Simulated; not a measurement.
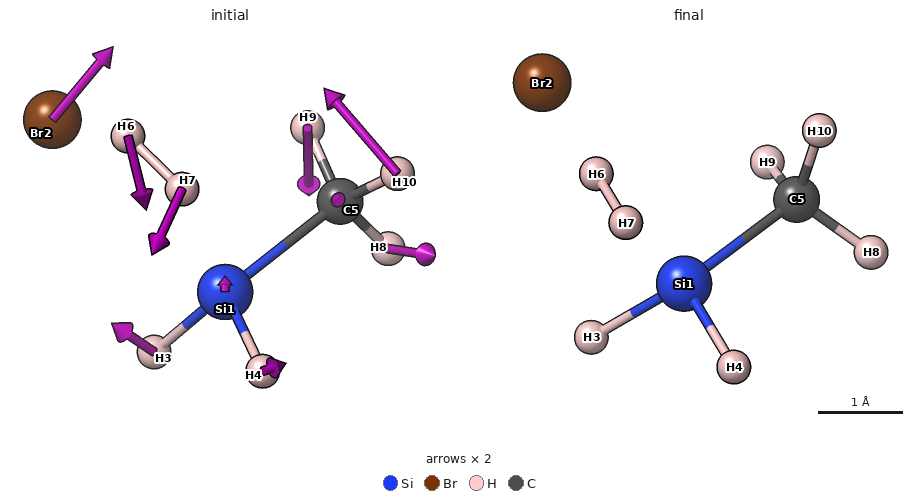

The structure of CH7BrSi before (left) and after (right) a constrained relaxation, at one scale. The purple arrows give the displacements, 2 times their true length.

The picture is a ball-and-stick view, seen at a tilt.

The reaction that was planned forms Si1–H7, Br2–H6 and breaks Si1–Br2, H6–H7 (atoms numbered from 1 in input order).

Level of theory: RKS PBE0-D4/def2-SVP. Set-up: held fixed: the distance between atoms 1 (Si) and 7 (H), the distance between atoms 2 (Br) and 6 (H), the distance between atoms 1 (Si) and 2 (Br), the distance between atoms 6 (H) and 7 (H), counting from 1; force threshold 0.04 eV/Å; at most 150 steps.

Q: What changed between the two?

A: The atom that moves furthest after the best rigid fit is H10 (0.70 Å). Largest moves by element: H 0.70 Å, Br 0.58 Å, Si 0.10 Å, C 0.09 Å. Some distances before and after: Si1–H6 2.460 → 1.953 Å, Si1–C5 1.885 → 1.851 Å, Si1–H4 1.469 → 1.499 Å, Si1–H3 1.454 → 1.478 Å. Among the angles between lasting bonds that change: H3–Si1–C5 118.0° → 125.0°, H4–Si1–C5 114.1° → 109.8°, H8–C5–H9 107.6° → 111.7°. Among other motions, groups turn about Si1–C5 by about 45°. After 13 accepted moves (14 points after the start) the energy has fallen by 41.3 kJ/mol. The largest force component left free by the constraints goes from 1.2 to 0.032 eV/Å. The line search rejected the trial step at point 11 of the run, counted from 0. The forces were under the threshold at step 12 (counted from 0), but the run went on from there.

A run of the PBE0-D4/def2-SVP calculation behind this (10 atoms in its input) took 21 s of wall time on 4 threads of Arm Neoverse V2. The command was `dft run in.yaml --threads 4 --pin off --events-out ev --progress --plain --max-ram 9574MiB`. The host was shared with other jobs. The program was a development build.
